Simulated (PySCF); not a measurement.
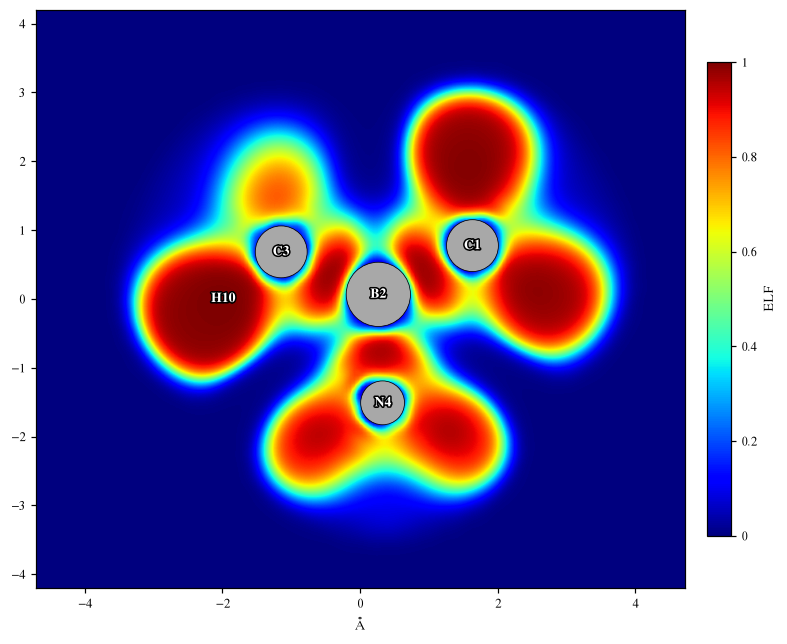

Figure 1: C$_{2}$H$_{9}$BN (charge +1). ELF on the plane of atoms C3, B2 and N4. Grey discs cover the atomic cores.

Geometry: PBE0-D3(BJ)/def2-SVP.

Computed with PBE0/def2-SVPD, SCF density, gas phase in PySCF.

| atom | x (Å) | y (Å) | z (Å) |
| --- | --- | --- | --- |
| C | -0.6559 | 1.4220 | 0.0084 |
| B | 0.0736 | 0.0649 | -0.0065 |
| C | 1.5817 | -0.2257 | 0.1072 |
| N | -0.8664 | -1.1994 | -0.0975 |
| H | -0.9095 | 1.6323 | 1.0688 |
| H | -0.0134 | 2.2517 | -0.3168 |
| H | -1.6077 | 1.4551 | -0.5449 |
| H | 1.8848 | 0.0530 | 1.1369 |
| H | 2.1612 | 0.4534 | -0.5390 |
| H | 1.9084 | -1.2611 | -0.0654 |
| H | -1.8152 | -1.0354 | 0.2602 |
| H | -0.9727 | -1.4518 | -1.0913 |
| H | -0.4773 | -2.0291 | 0.3665 |

Read the bonding off the picture.

The plane passes through C, B, N and H nuclei. C–B (1.54 Å): the ELF peaks at about 1 between the atoms, as expected for a covalent bond. B–N (1.58 Å): the ELF peaks at about 0.95 between the atoms, as expected for a polar covalent bond. C–H (1.10 Å): the ELF climbs to about 1 towards the hydrogen, as it does in any bond to H: an ordinary covalent bond to hydrogen.

Run time: the TDDFT PBE0/def2-SVPD run behind this (13 atoms in its input) took 36 s (wall time) on one thread (processor not recorded).
